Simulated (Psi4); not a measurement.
Single-point calculation of CH$_{6}$FNOSi

System: CH$_{6}$FNOSi, SMILES CO[SiH](N)F.
Method: PBE0/6-311+G**, RKS (Psi4 1.11).

The geometry comes from this level: PBE0-D4/def2-TZVP.

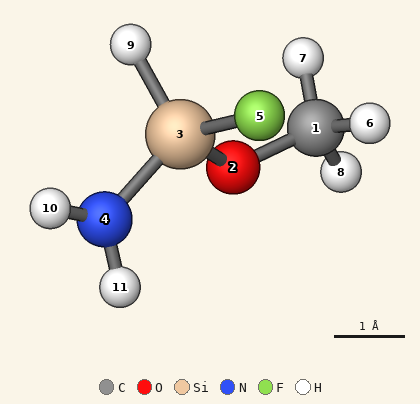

The structure (ball-and-stick view, seen at a tilt; atoms are numbered from 1 in the order of the input).

**The input (calc.inp)**
```
memory 1600 mb

molecule molecule1 {
  C     -1.080800     1.526100    -0.345400
  O     -0.479600     0.275700    -0.600100
  Si     0.319100    -0.615700     0.500400
  N      1.191100    -1.773400    -0.359800
  F      1.216200     0.401300     1.356200
  H     -0.387500     2.211900     0.150400
  H     -1.973300     1.414700     0.279700
  H     -1.380700     1.959000    -1.301000
  H     -0.545000    -1.279100     1.499200
  H      1.538200    -2.611500     0.072700
  H      1.647600    -1.566000    -1.231700
  symmetry c1
}

set globals {
  basis 6-311+G**
  scf_type df
  guess sadno
}

energy('pbe0')
print_variables()
```

Launch command:
```bash
psi4 -i calc.inp -o calc.out -n 1
```

**The program's output**
```
Psi4 1.11 release

   => Loading Basis Set <=

    Name: 6-311+G**
    Role: ORBITAL
    Keyword: BASIS

         ---------------------------------------------------------
                                   SCF
                              RKS Reference
                        1 Threads,   1525 MiB Core
         ---------------------------------------------------------

  ==> Geometry <==

    Molecular point group: c1
    Full point group: C1

    Geometry (in Angstrom), charge = 0, multiplicity = 1:

       Center              X                  Y                   Z               Mass
    ------------   -----------------  -----------------  -----------------  -----------------
         C           -1.364552961208     1.647983243532    -0.560604415776    12.000000000000
         O           -0.763352961208     0.397583243532    -0.815304415776    15.994914619570
         SI           0.035347038792    -0.493816756468     0.285195584224    27.976926534650
         N            0.907347038792    -1.651516756468    -0.575004415776    14.003074004430
         F            0.932447038792     0.523183243532     1.140995584224    18.998403162730
         H           -0.671252961208     2.333783243532    -0.064804415776     1.007825032230
         H           -2.257052961208     1.536583243532     0.064495584224     1.007825032230
         H           -1.664452961208     2.080883243532    -1.516204415776     1.007825032230
         H           -0.828752961208    -1.157216756468     1.283995584224     1.007825032230
         H            1.254447038792    -2.489616756468    -0.142504415776     1.007825032230
         H            1.363847038792    -1.444116756468    -1.446904415776     1.007825032230

  Running in c1 symmetry.

  Rotational constants: A =      0.21214  B =      0.10276  C =      0.07666 [cm^-1]
  Rotational constants: A =   6359.86930  B =   3080.68994  C =   2298.25016 [MHz]
  Nuclear repulsion =  258.798890651350291

  Charge       = 0
  Multiplicity = 1
  Electrons    = 50
  Nalpha       = 25
  Nbeta        = 25

  ==> Algorithm <==

  SCF Algorithm Type is DF.
  DIIS enabled.
  MOM disabled.
  Fractional occupation disabled.
  Guess Type is SADNO.
  Energy threshold   = 1.00e-06
  Density threshold  = 1.00e-06
  Integral threshold = 1.00e-12

  ==> Primary Basis <==

  Basis Set: 6-311+G**
    Blend: 6-311+G**
    Number of shells: 78
    Number of basis functions: 154
    Number of Cartesian functions: 159
    Spherical Harmonics?: true
    Max angular momentum: 2

  ==> DFT Potential <==

   => LibXC <=

    Version 7.1.2

   => Composite Functional: PBE0 <=

    PBE0 Hyb-GGA Exchange-Correlation Functional

    Deriv               =              1
    GGA                 =           TRUE
    Meta                =          FALSE

    Exchange Hybrid     =           TRUE
    MP2 Hybrid          =          FALSE

   => Exchange Functionals <=

    0.7500   Perdew, Burke & Ernzerhof

   => Exact (HF) Exchange <=

    0.2500               HF

   => Correlation Functionals <=

    1.0000   Perdew, Burke & Ernzerhof

   => LibXC Density Thresholds  <==

    XC_HYB_GGA_XC_PBEH:  1.00E-15

   => Molecular Quadrature <=

    Radial Scheme          =       TREUTLER
    Pruning Scheme         =           NONE
    Nuclear Scheme         =       TREUTLER

    Blocking Scheme        =         OCTREE
    BS radius alpha        =              1
    Pruning alpha          =              1
    Radial Points          =             75
    Spherical Points       =            302
    Total Points           =         238079
    Total Blocks           =           1817
    Max Points             =            256
    Max Functions          =            151
    Weights Tolerance      =       1.00E-15

   => Loading Basis Set <=

    Name: (6-311+G** AUX)
    Role: JKFIT
    Keyword: DF_BASIS_SCF

  ==> Integral Setup <==

  DFHelper Memory: AOs need 0.134 GiB; user supplied 0.387 GiB.
  SCF_SUBTYPE=INCORE selected. In-core MEM_DF algorithm will be used.
  Using in-core AOs.

  ==> MemDFJK: Density-Fitted J/K Matrices <==

    J tasked:                   Yes
    K tasked:                   Yes
    wK tasked:                   No
    Memory [MiB]:               396
    Algorithm:                 Core
    Schwarz Cutoff:           1E-12
    Mask sparsity (%):       4.3852
    Fitting Condition:        1E-10

   => Auxiliary Basis Set <=

  Basis Set: (6-311+G** AUX)
    Blend: HEAVY-AUG-CC-PVTZ-JKFIT
    Number of shells: 222
    Number of basis functions: 742
    Number of Cartesian functions: 914
    Spherical Harmonics?: true
    Max angular momentum: 4

  Cached 100.0% of DFT collocation blocks in 0.730 [GiB].

  Minimum eigenvalue in the overlap matrix is 1.0223132890E-03.
  Reciprocal condition number of the overlap matrix is 1.1592064019E-04.
    Using symmetric orthogonalization.

  ==> Pre-Iterations <==

   -------------------------------------------------------
    Irrep   Nso     Nmo     Nalpha   Nbeta   Ndocc  Nsocc
   -------------------------------------------------------
     A        154     154      25      25      25       0
   -------------------------------------------------------
    Total     154     154      25      25      25       0
   -------------------------------------------------------

  ==> Iterations <==

                           Total Energy        Delta E     RMS |[F,P]|

   @DF-RKS iter   1:  -559.10465737238803   -5.59105e+02   1.39235e-02 DIIS/ADIIS
   @DF-RKS iter   2:  -560.16423058736825   -1.05957e+00   8.57011e-03 DIIS/ADIIS
   @DF-RKS iter   3:  -560.59556208834454   -4.31332e-01   5.38304e-03 DIIS/ADIIS
   @DF-RKS iter   4:  -560.82275977267534   -2.27198e-01   1.21482e-03 DIIS/ADIIS
   @DF-RKS iter   5:  -560.83370481783061   -1.09450e-02   3.13998e-04 DIIS/ADIIS
   @DF-RKS iter   6:  -560.83467308516947   -9.68267e-04   7.59964e-05 DIIS
   @DF-RKS iter   7:  -560.83471810767674   -4.50225e-05   2.92772e-05 DIIS
   @DF-RKS iter   8:  -560.83472410797128   -6.00029e-06   8.13660e-06 DIIS
   @DF-RKS iter   9:  -560.83472466287287   -5.54902e-07   7.61696e-07 DIIS
  Energy and wave function converged.

  ==> Post-Iterations <==

   Electrons on quadrature grid:
      Ntotal   =   50.0000486642 ; deviation = 4.866e-05

    Orbital Energies [Eh]
    ---------------------

    Doubly Occupied:

       1A    -66.287858     2A    -24.746131     3A    -19.208460
       4A    -14.368671     5A    -10.271359     6A     -5.369963
       7A     -3.706261     8A     -3.704449     9A     -3.702875
      10A     -1.212244    11A     -1.055085    12A     -0.887206
      13A     -0.716952    14A     -0.574985    15A     -0.528301
      16A     -0.501446    17A     -0.494264    18A     -0.478369
      19A     -0.452386    20A     -0.450674    21A     -0.432013
      22A     -0.379647    23A     -0.335296    24A     -0.313737
      25A     -0.293669

    Virtual:

      26A      0.007058    27A      0.017536    28A      0.032962
      29A      0.035892    30A      0.046917    31A      0.066184
      32A      0.076044    33A      0.082522    34A      0.095487
      35A      0.107288    36A      0.122530    37A      0.129685
      38A      0.143267    39A      0.153485    40A      0.163175
      41A      0.169533    42A      0.176701    43A      0.197468
      44A      0.203475    45A      0.217463    46A      0.229737
      47A      0.253988    48A      0.275025    49A      0.292871
      50A      0.299812    51A      0.307439    52A      0.321001
      53A      0.334308    54A      0.349017    55A      0.352588
      56A      0.363181    57A      0.382923    58A      0.440089
      59A      0.444907    60A      0.462292    61A      0.484796
      62A      0.540926    63A      0.557187    64A      0.560724
      65A      0.606977    66A      0.627246    67A      0.644006
      68A      0.667392    69A      0.706952    70A      0.748118
      71A      0.762834    72A      0.854215    73A      0.857878
      74A      0.890484    75A      0.939684    76A      0.978143
      77A      1.015016    78A      1.040063    79A      1.046890
      80A      1.123940    81A      1.198477    82A      1.205638
      83A      1.215348    84A      1.263195    85A      1.293816
      86A      1.306094    87A      1.336721    88A      1.375251
      89A      1.424354    90A      1.441685    91A      1.469152
      92A      1.519975    93A      1.547667    94A      1.576234
      95A      1.585028    96A      1.632701    97A      1.644296
      98A      1.685573    99A      1.693078   100A      1.696015
     101A      1.789229   102A      1.812764   103A      1.999191
     104A      2.022614   105A      2.054769   106A      2.065439
     107A      2.104470   108A      2.140876   109A      2.186579
     110A      2.380891   111A      2.429592   112A      2.442453
     113A      2.492208   114A      2.498018   115A      2.507027
     116A      2.539281   117A      2.590065   118A      2.678403
     119A      2.726897   120A      2.807206   121A      2.837583
     122A      2.932387   123A      2.981032   124A      3.017539
     125A      3.058333   126A      3.102200   127A      3.169982
     128A      3.386866   129A      3.807428   130A      3.814415
     131A      3.815495   132A      3.836171   133A      3.870662
     134A      3.892020   135A      3.899774   136A      4.064718
     137A      4.184447   138A      4.370671   139A      4.778729
     140A      5.061741   141A      5.121176   142A      5.568860
     143A      5.859484   144A      6.404389   145A      6.418503
     146A      6.447676   147A     11.504238   148A     11.564309
     149A     11.610464   150A     24.006299   151A     35.686110
     152A     50.033736   153A     66.971465   154A    141.465620

    Final Occupation by Irrep:
              A
    DOCC [    25 ]
    NA   [    25 ]
    NB   [    25 ]

  @DF-RKS Final Energy:  -560.83472466287287

   => Energetics <=

    Nuclear Repulsion Energy =            258.7988906513502911
    One-Electron Energy =               -1289.0570960277718768
    Two-Electron Energy =                 510.5804601471401725
    DFT Exchange-Correlation Energy =     -41.1569794335915304
    Empirical Dispersion Energy =           0.0000000000000000
    VV10 Nonlocal Energy =                  0.0000000000000000
    Total Energy =                       -560.8347246628728726

Computation Completed

Properties will be evaluated at   0.000000,   0.000000,   0.000000 [a0]

Properties computed using the SCF density matrix

 Multipole Moments:

 ------------------------------------------------------------------------------------
     Multipole            Electronic (a.u.)      Nuclear  (a.u.)        Total (a.u.)
 ------------------------------------------------------------------------------------

 L = 1.  Multiply by 2.5417464519 to convert [e a0] to [Debye]
 Dipole X            :          3.4727853           -3.5130917           -0.0403064
 Dipole Y            :         -0.5188372            0.3088987           -0.2099384
 Dipole Z            :          2.5730485           -2.7803933           -0.2073449
 Magnitude           :                                                    0.2978097

 ------------------------------------------------------------------------------------

	total time  =          8 seconds =       0.13 minutes

  Variable Map:
  ----------------------------------------------------------------------------
  "CURRENT ENERGY"              =>    -560.834724662873
  "CURRENT REFERENCE ENERGY"    =>    -560.834724662873
  "DD SOLVATION ENERGY"         =>       0.000000000000
  "DFT FUNCTIONAL TOTAL ENERGY" =>    -560.834724662873
  "DFT TOTAL ENERGY"            =>    -560.834724662873
  "DFT VV10 ENERGY"             =>       0.000000000000
  "DFT XC ENERGY"               =>     -41.156979433592
  "GRID ELECTRONS ALPHA"        =>      25.000024332085
  "GRID ELECTRONS BETA"         =>      25.000024332085
  "GRID ELECTRONS TOTAL"        =>      50.000048664170
  "NUCLEAR REPULSION ENERGY"    =>     258.798890651350
  "ONE-ELECTRON ENERGY"         =>   -1289.057096027772
  "PCM POLARIZATION ENERGY"     =>       0.000000000000
  "PE ENERGY"                   =>       0.000000000000
  "SCF ITERATION ENERGY"        =>    -560.834724662873
  "SCF ITERATIONS"              =>       9.000000000000
  "SCF TOTAL ENERGY"            =>    -560.834724662873
  "TWO-ELECTRON ENERGY"         =>     510.580460147140
  "XC GRID RADIAL POINTS"       =>      75.000000000000
  "XC GRID SPHERICAL POINTS"    =>     302.000000000000
  "XC GRID TOTAL POINTS"        =>  238079.000000000000

  Array Variable Map:
  ----------------------------------------------------------------------------
  "CURRENT DIPOLE"              =>      -0.040306384722 ... -0.207344875794 1 by 3
  "SCF DIPOLE"                  =>      -0.040306384722 ... -0.207344875794 1 by 3
  "SCF TOTAL ENERGIES"          =>    -559.104657372388 ... -560.834724662873 1 by 9

    Psi4 run time: 0:00:07.66
```

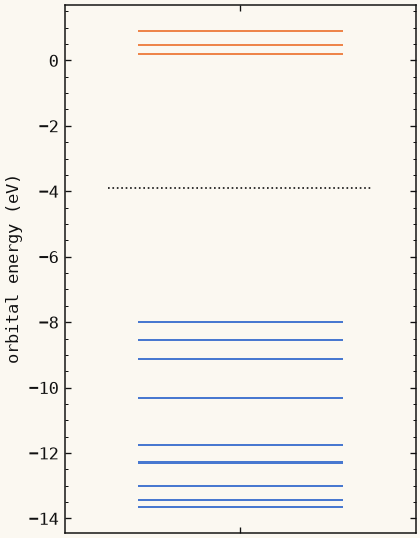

Orbital energies near the frontier; the dotted line parts filled from empty levels, and levels within 0.02 eV of each other stand side by side. Highest filled −7.99 eV, lowest empty 0.19 eV, 8.18 eV apart.

**Key numbers**

| quantity | value |
| --- | --- |
| outcome | converged |
| total energy | −560.834725 hartree |
| basis functions | 154 |
| HOMO | −7.99 eV |
| LUMO | 0.19 eV |
| dipole moment | 0.76 D |
| hardware | 1 thread of AMD EPYC (Zen 5), 16 GiB of memory available, shared host |
| wall time | 8.7 s |
| peak memory | 1.1 GiB |
